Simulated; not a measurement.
**Geometry relaxation, with input and output: SiNH4O2 (charge −1)**

The run: geometry relaxation of SiNH4O2, charge −1. Method and program: PBE0/def2-SVP, RKS.

The geometry comes from this level: PBE0-D4/def2-TZVP. Figures and captions count atoms from 1; the log counts them from 0 in places.

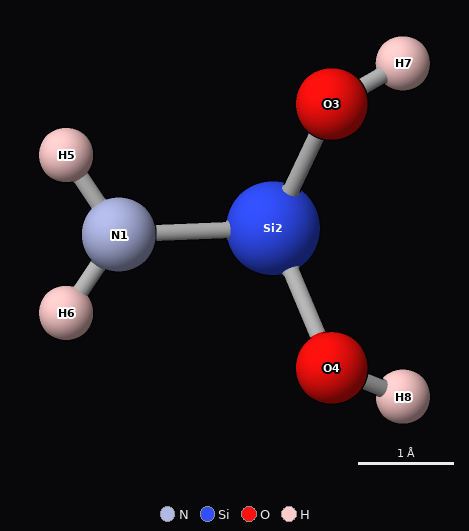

*The starting structure (ball-and-stick view, seen on its broad side; atoms are numbered from 1 in the order of the input).*

### Input
```yaml
crystal:
  periodic: [false, false, false]
  atoms:
    - symbol: "N"
      position_ang: [-0.498000, 1.267000, 0.129300]
    - symbol: Si
      position_ang: [0.096000, -0.243600, -0.376000]
    - symbol: O
      position_ang: [1.641600, -0.288300, 0.202600]
    - symbol: O
      position_ang: [-0.956500, -1.334700, 0.277900]
    - symbol: H
      position_ang: [0.071200, 2.094000, 0.065100]
    - symbol: H
      position_ang: [-1.483600, 1.467400, 0.110500]
    - symbol: H
      position_ang: [2.250900, -0.848000, -0.280900]
    - symbol: H
      position_ang: [-1.029400, -2.171000, -0.184200]
basis:
  gaussian: {orbitals: def2-SVP}
total_charge: -1
hamiltonian: {xc: pbe0}
relax: {}
```

Machine: 1 thread of Arm Neoverse V1, 24 GiB of memory available, shared host.

Command:
```bash
dft run in.yaml --threads 1 --pin off --max-ram 3480MiB --events-out events.jsonl --progress --plain --runs-dir runs
```

### The program's output
```
The last accepted step is kept in runs//last_step.txt (removed where the run ends without a failure and the disk answers)
Functional definition: PBE0
  name "PBE0"
  parameter a = 0.25
  parameter kappa = 0.804
  parameter beta = 0.06672455060314922
  exchange = (1 - a)*pbe_x(kappa = kappa, mu = beta*pi^2/3) + a*exact_x
  correlation = pbe_c(beta = beta)
829 factors; integrals over basis functions are off by at most 4.8e-4 eV
mean field evaluation 1: about -13507.7377 eV, gradient 4.6e1 eV
mean field evaluation 2: about -13504.6326 eV, gradient 6.0e1 eV
mean field evaluation 4: about -13511.6035 eV, gradient 6.1e-1 eV
mean field evaluation 8: about -13511.6169 eV, gradient 6.5e-2 eV
mean field evaluation 16: about -13511.6169 eV, gradient 1.5e-5 eV
mean field -13511.61688104 eV, -496.5427618752 hartree, gradient 1.5e-5 eV, S^2 0.000000; 0 other end points of the search recorded, 0 dependent functions left out
the calculation of the forces begins
reference -13511.61690504 eV, -496.5427627573 hartree; 21, 21 occupied and 59, 59 virtual orbitals, 829 factors
relax step   1: F+E_penalty+E_count = -13511.61688104 eV  Δ(F+E_penalty+E_count) = +0.000e0 eV  max|allowed force component| = 6.361e0 eV/Å  Δτ_max = 0.0000 Å  (26 SCF iters, accepted)
these checks for a lower state are left out or cut short: starts, cluster_reference, orbital_swaps, neighbouring_geometries, increment
829 factors; integrals over basis functions are off by at most 5.1e-4 eV
mean field -13512.41334342 eV, -496.5720313278 hartree, gradient 2.1e-5 eV, S^2 0.000000; 0 other end points of the search recorded, 0 dependent functions left out
the calculation of the forces begins
reference -13512.41336783 eV, -496.5720322249 hartree; 21, 21 occupied and 59, 59 virtual orbitals, 829 factors
relax step   2: F+E_penalty+E_count = -13512.41334342 eV  Δ(F+E_penalty+E_count) = -7.965e-1 eV  max|allowed force component| = 2.631e0 eV/Å  Δτ_max = 0.1977 Å  (28 SCF iters, accepted)
these checks for a lower state are left out or cut short: starts, cluster_reference, orbital_swaps, neighbouring_geometries, increment
829 factors; integrals over basis functions are off by at most 5.4e-4 eV
mean field -13512.60510375 eV, -496.5790783901 hartree, gradient 8.7e-6 eV, S^2 0.000000; 0 other end points of the search recorded, 0 dependent functions left out
the calculation of the forces begins
reference -13512.60512754 eV, -496.5790792644 hartree; 21, 21 occupied and 59, 59 virtual orbitals, 829 factors
relax step   3: F+E_penalty+E_count = -13512.60510375 eV  Δ(F+E_penalty+E_count) = -1.918e-1 eV  max|allowed force component| = 3.663e-1 eV/Å  Δτ_max = 0.0688 Å  (28 SCF iters, accepted)
these checks for a lower state are left out or cut short: starts, cluster_reference, orbital_swaps, neighbouring_geometries, increment
829 factors; integrals over basis functions are off by at most 5.7e-4 eV
mean field evaluation 32: about -13512.5167 eV, gradient 6.1e0 eV
mean field -13512.64235916 eV, -496.5804475012 hartree, gradient 2.5e-5 eV, S^2 0.000000; 0 other end points of the search recorded, 0 dependent functions left out
the calculation of the forces begins
reference -13512.64238274 eV, -496.5804483676 hartree; 21, 21 occupied and 59, 59 virtual orbitals, 829 factors
relax step   4: F+E_penalty+E_count = -13512.64235916 eV  Δ(F+E_penalty+E_count) = -3.726e-2 eV  max|allowed force component| = 2.879e-1 eV/Å  Δτ_max = 0.0566 Å  (28 SCF iters, accepted)
these checks for a lower state are left out or cut short: starts, cluster_reference, orbital_swaps, neighbouring_geometries, increment
829 factors; integrals over basis functions are off by at most 5.1e-4 eV
mean field -13512.62717627 eV, -496.5798895401 hartree, gradient 1.4e-5 eV, S^2 0.000000; 0 other end points of the search recorded, 0 dependent functions left out
the calculation of the forces begins
reference -13512.62719962 eV, -496.5798903983 hartree; 21, 21 occupied and 59, 59 virtual orbitals, 829 factors
relax step   5: F+E_penalty+E_count = -13512.62717627 eV  Δ(F+E_penalty+E_count) = +1.518e-2 eV  max|allowed force component| = 1.054e0 eV/Å  Δτ_max = 0.0619 Å  (28 SCF iters, rejected (line search))
these checks for a lower state are left out or cut short: starts, cluster_reference, orbital_swaps, neighbouring_geometries, increment
829 factors; integrals over basis functions are off by at most 5.6e-4 eV
mean field -13512.65958621 eV, -496.5810805836 hartree, gradient 5.9e-5 eV, S^2 0.000000; 0 other end points of the search recorded, 0 dependent functions left out
the calculation of the forces begins
reference -13512.65960966 eV, -496.5810814452 hartree; 21, 21 occupied and 59, 59 virtual orbitals, 829 factors
relax step   6: F+E_penalty+E_count = -13512.65958621 eV  Δ(F+E_penalty+E_count) = -1.723e-2 eV  max|allowed force component| = 1.119e-1 eV/Å  Δτ_max = 0.0295 Å  (24 SCF iters, accepted)
these checks for a lower state are left out or cut short: starts, cluster_reference, orbital_swaps, neighbouring_geometries, increment
829 factors; integrals over basis functions are off by at most 5.7e-4 eV
mean field -13512.66670964 eV, -496.5813423648 hartree, gradient 5.9e-5 eV, S^2 0.000000; 0 other end points of the search recorded, 0 dependent functions left out
the calculation of the forces begins
reference -13512.66673297 eV, -496.5813432221 hartree; 21, 21 occupied and 59, 59 virtual orbitals, 829 factors
relax step   7: F+E_penalty+E_count = -13512.66670964 eV  Δ(F+E_penalty+E_count) = -7.123e-3 eV  max|allowed force component| = 3.167e-2 eV/Å  Δτ_max = 0.0356 Å  (24 SCF iters, accepted)
these checks for a lower state are left out or cut short: starts, cluster_reference, orbital_swaps, neighbouring_geometries, increment
829 factors; integrals over basis functions are off by at most 5.6e-4 eV
mean field -13512.66682182 eV, -496.5813464872 hartree, gradient 6.6e-6 eV, S^2 0.000000; 0 other end points of the search recorded, 0 dependent functions left out
the calculation of the forces begins
reference -13512.66684514 eV, -496.5813473442 hartree; 21, 21 occupied and 59, 59 virtual orbitals, 829 factors
relax step   8: F+E_penalty+E_count = -13512.66682182 eV  Δ(F+E_penalty+E_count) = -1.122e-4 eV  max|allowed force component| = 3.265e-3 eV/Å  Δτ_max = 0.0037 Å  (23 SCF iters, accepted)
829 factors; integrals over basis functions are off by at most 5.6e-4 eV
mean field evaluation 64: about -13508.8738 eV, gradient 4.5e1 eV
```

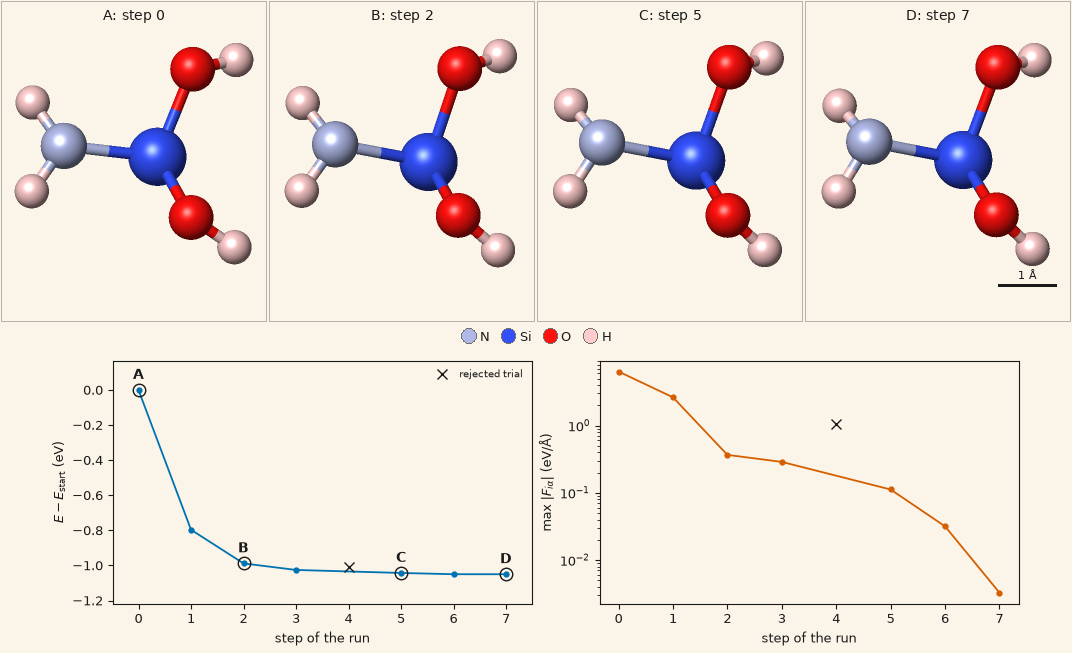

*Frames of the relaxation (ball-and-stick view, seen at a tilt) above the curves, on which the letters mark them (the first geometry is step 0 here and step 1 in the log).*

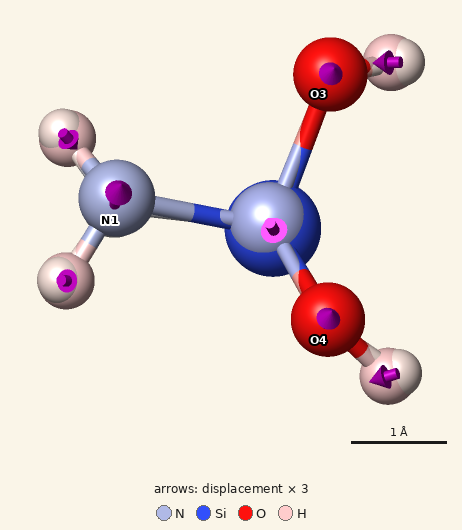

*Start (faint) and end (solid) with the displacements as pink arrows, magnified 3 times (ball-and-stick view, seen at a tilt). The two geometries are laid on each other by the best rigid fit.*

The energy falls by 1.050 eV in 7 geometry steps. Largest force component: 6.4 eV/Å at the start, 0.0033 eV/Å at the end. The line search rejected the trial step at point 4 (counted from 0) and went back. The largest move after the best rigid fit is that of N1, 0.20 Å. By element the largest moves are N 0.20 Å, Si 0.15 Å, H 0.11 Å, O 0.11 Å. Among the contacts that change: N1–Si2 1.700 → 1.830 Å, Si2–O3 1.651 → 1.755 Å, N1–H5 1.006 → 1.022 Å. Among the angles that change: Si2–O4–H8 115.7° → 103.2°, Si2–N1–H5 120.9° → 108.6°, O3–Si2–O4 116.1° → 105.3°. (Atoms are counted from 1 in the order of the input.)

```
mean field -13512.66682182 eV, -496.5813464872 hartree, gradient 6.6e-6 eV, S^2 0.000000; 1 other end points of the search recorded, 0 dependent functions left out
the calculation of the forces begins
reference -13512.66684514 eV, -496.5813473442 hartree; 21, 21 occupied and 59, 59 virtual orbitals, 829 factors
Total energy: -13512.66684514 eV, -496.5813473442 hartree
Atom 0 at    -0.481822     1.241122     0.323622 Å, force    -0.000018    -0.000452    -0.001402 eV/Å
Atom 1 at     0.102802    -0.270963    -0.524565 Å, force     0.000241    -0.000411    -0.003265 eV/Å
Atom 2 at     1.647589    -0.311717     0.306693 Å, force     0.000239    -0.002047     0.002966 eV/Å
Atom 3 at    -0.938423    -1.353849     0.382210 Å, force     0.001340    -0.001487     0.003073 eV/Å
Atom 4 at     0.061407     2.036935    -0.016094 Å, force     0.001703     0.002047     0.000298 eV/Å
Atom 5 at    -1.441310     1.430909     0.028355 Å, force    -0.002757     0.000406     0.000446 eV/Å
Atom 6 at     2.225379    -0.748063    -0.326311 Å, force    -0.001677     0.000373    -0.001005 eV/Å
Atom 7 at    -1.083421    -2.081574    -0.229611 Å, force     0.000929     0.001571    -0.001110 eV/Å
Dipole moment:     0.001427    -0.017782    -0.191993 e Å
```

### Trajectory as extended XYZ (Å, eV, eV/Å), 8 frames, from step=1 to step=8
```
8
Properties=species:S:1:pos:R:3:forces:R:3 step=1 energy=-13511.61688
N    -0.4980    1.2670    0.1293   -0.4854   1.3485   1.9272
Si    0.0960   -0.2436   -0.3760    0.4144  -1.4867  -6.3612
O     1.6416   -0.2883    0.2026    2.1372   0.5341   2.5798
O    -0.9565   -1.3347    0.2779   -1.7780  -1.0403   2.6923
H     0.0712    2.0940    0.0651    0.1515   0.2227  -0.0712
H    -1.4836    1.4674    0.1105   -0.2700   0.0550  -0.0588
H     2.2509   -0.8480   -0.2809   -0.5224   0.0076  -0.3409
H    -1.0294   -2.1710   -0.1842    0.3528   0.3590  -0.3671
8
Properties=species:S:1:pos:R:3:forces:R:3 step=2 energy=-13512.41334
N    -0.4785    1.2197    0.1460   -0.2897   0.7852   0.8996
Si    0.1009   -0.2698   -0.5719    0.1542  -0.5748  -2.6308
O     1.6045   -0.2593    0.2148    1.1914   0.1854   1.2248
O    -0.9491   -1.2879    0.2889   -0.9233  -0.6660   1.2852
H     0.0856    2.0575    0.0932    0.0093   0.0736  -0.1108
H    -1.4674    1.4316    0.1386   -0.0638   0.0443  -0.1086
H     2.2530   -0.8072   -0.2314   -0.2427  -0.0059  -0.2737
H    -1.0568   -2.1418   -0.1340    0.1644   0.1582  -0.2858
8
Properties=species:S:1:pos:R:3:forces:R:3 step=3 energy=-13512.60510
N    -0.4736    1.2120    0.2042   -0.0954   0.2604   0.2729
Si    0.1085   -0.2917   -0.6138    0.0534  -0.1356  -0.0262
O     1.6255   -0.2799    0.2654    0.3663  -0.1018  -0.0110
O    -0.9470   -1.3164    0.3404   -0.1939  -0.3329   0.0017
H     0.0749    2.0580    0.0636   -0.0292  -0.0873  -0.1219
H    -1.4615    1.4387    0.1089    0.0739  -0.0451  -0.1252
H     2.2824   -0.7537   -0.2620   -0.3296   0.1210   0.0102
H    -1.1169   -2.1242   -0.1624    0.1544   0.3214  -0.0006
8
Properties=species:S:1:pos:R:3:forces:R:3 step=4 energy=-13512.64236
N    -0.4785    1.2281    0.2583   -0.0687   0.1820   0.1237
Si    0.1098   -0.2914   -0.5659    0.0399  -0.0879   0.1615
O     1.6536   -0.3022    0.2934    0.0214  -0.0895  -0.1809
O    -0.9501   -1.3513    0.3695    0.0370  -0.0870  -0.1845
H     0.0627    2.0640    0.0241   -0.0510  -0.2078  -0.0548
H    -1.4590    1.4505    0.0691    0.1771  -0.1156  -0.0618
H     2.2755   -0.7428   -0.3018   -0.2846   0.1179   0.1030
H    -1.1218   -2.1121   -0.2025    0.1287   0.2879   0.0939
8
Properties=species:S:1:pos:R:3:forces:R:3 step=5 energy=-13512.62718 accepted=F
N    -0.4828    1.2429    0.3141    0.4281  -1.0545   0.2188
Si    0.1045   -0.2781   -0.5636   -0.1119   0.3160   0.5478
O     1.6463   -0.2963    0.2879   -0.6124   0.3568   0.4069
O    -0.9495   -1.3422    0.3634    0.2162   0.7041   0.3921
H     0.0476    2.0346    0.0021    0.5063   0.6652  -0.2681
H    -1.4289    1.4392    0.0459   -0.8351   0.1219  -0.2272
H     2.2188   -0.7671   -0.3008    0.5404  -0.4131  -0.5401
H    -1.0640   -2.0903   -0.2047   -0.1314  -0.6965  -0.5303
8
Properties=species:S:1:pos:R:3:forces:R:3 step=6 energy=-13512.65959
N    -0.4781    1.2293    0.2877   -0.0209   0.0562   0.0609
Si    0.1082   -0.2864   -0.5513   -0.0050   0.0204   0.1119
O     1.6496   -0.3022    0.2973   -0.0304  -0.0209  -0.0291
O    -0.9470   -1.3486    0.3732    0.0350   0.0053  -0.0313
H     0.0626    2.0491    0.0074   -0.0012  -0.0771  -0.0427
H    -1.4494    1.4394    0.0521    0.0522  -0.0557  -0.0443
H     2.2527   -0.7420   -0.3102   -0.0755   0.0113  -0.0110
H    -1.1063   -2.0958   -0.2120    0.0458   0.0603  -0.0144
8
Properties=species:S:1:pos:R:3:forces:R:3 step=7 energy=-13512.66671
N    -0.4818    1.2409    0.3212   -0.0119   0.0278  -0.0135
Si    0.1028   -0.2711   -0.5281   -0.0006   0.0026   0.0185
O     1.6468   -0.3122    0.3053   -0.0250   0.0182   0.0223
O    -0.9376   -1.3536    0.3808    0.0067   0.0317   0.0221
H     0.0607    2.0399   -0.0139   -0.0065  -0.0255   0.0042
H    -1.4427    1.4336    0.0304    0.0231  -0.0139   0.0035
H     2.2255   -0.7510   -0.3241    0.0187  -0.0154  -0.0285
H    -1.0813   -2.0837   -0.2274   -0.0044  -0.0255  -0.0286
8
Properties=species:S:1:pos:R:3:forces:R:3 step=8 energy=-13512.66682
N    -0.4818    1.2411    0.3236    0.0000  -0.0005  -0.0014
Si    0.1028   -0.2710   -0.5246    0.0002  -0.0004  -0.0033
O     1.6476   -0.3117    0.3067    0.0002  -0.0020   0.0030
O    -0.9384   -1.3538    0.3822    0.0013  -0.0015   0.0031
H     0.0614    2.0369   -0.0161    0.0017   0.0020   0.0003
H    -1.4413    1.4309    0.0284   -0.0028   0.0004   0.0004
H     2.2254   -0.7481   -0.3263   -0.0017   0.0004  -0.0010
H    -1.0834   -2.0816   -0.2296    0.0009   0.0016  -0.0011
```

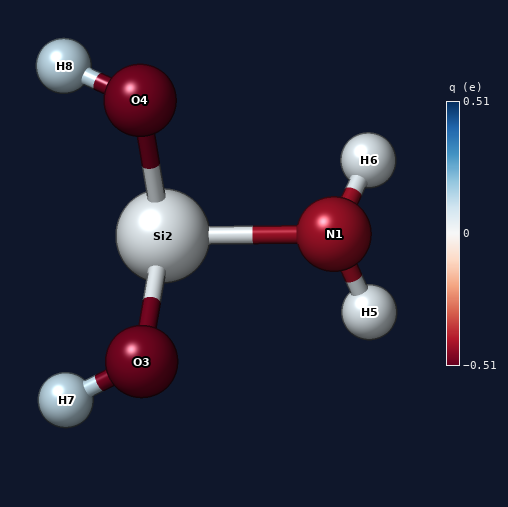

*Mulliken charges, as the colour of each atom (ball-and-stick view, seen at a tilt; atoms are numbered from 1 in the order of the input).*

By element: N −0.43, Si +0.04, O −0.49 and H +0.05 to +0.13 e.

### Key numbers

```csv
quantity,value
outcome,converged
total energy,−496.581347 hartree
basis functions,80
largest force,0.004 eV/Å
SCF solution under orbital rotations,stable
wall time,23 s
peak memory,0.15 GiB
```
